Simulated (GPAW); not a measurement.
# What passes: Al chain with one Si atom in line

The transmission of an Al chain with one Si atom in line, at zero bias (PBE in GPAW, DZP basis). The grey steps count the channels that the perfect lead has open at each energy, the most that could pass. Both spins are treated alike.

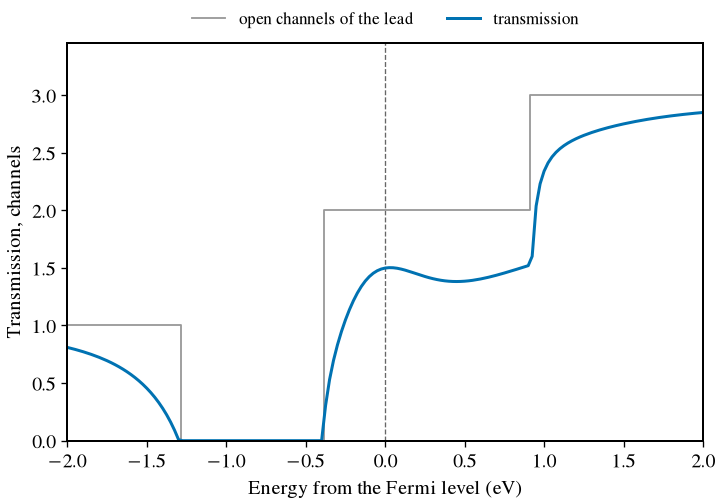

At the Fermi level the lead offers two channels for each spin, of which 1.50 get through. That makes a conductance of 1.50 G₀ (G₀ = 2e²/h). The leads are straight, evenly spaced chains, which a free chain of such atoms needn't be.

Values given without a source come from calculations.

Cost of the run (GPAW, transmission, PBE, LCAO, Al14Si, 15 atoms, k-mesh 1×1×2, basis dzp, transverse mesh 1×1): 69 s of wall time on 1 thread of Arm Neoverse V1, shared host.
